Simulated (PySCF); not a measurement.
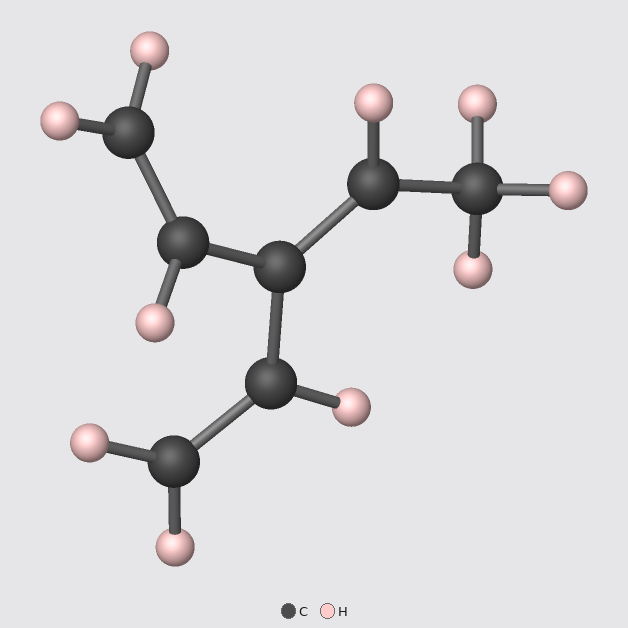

Figure drawn from computed geometries.

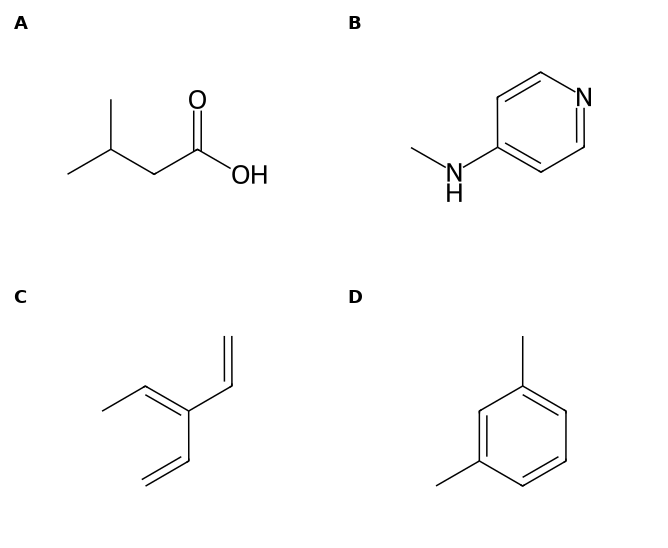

**The first picture shows one of the molecules drawn in the second. Which?**

C, `C=CC(C=C)=CC`.

Run times: 4 timed runs behind this (inputs of 16 to 18 atoms) needed 35 to 86 s of wall time each, on one thread (processor not recorded).
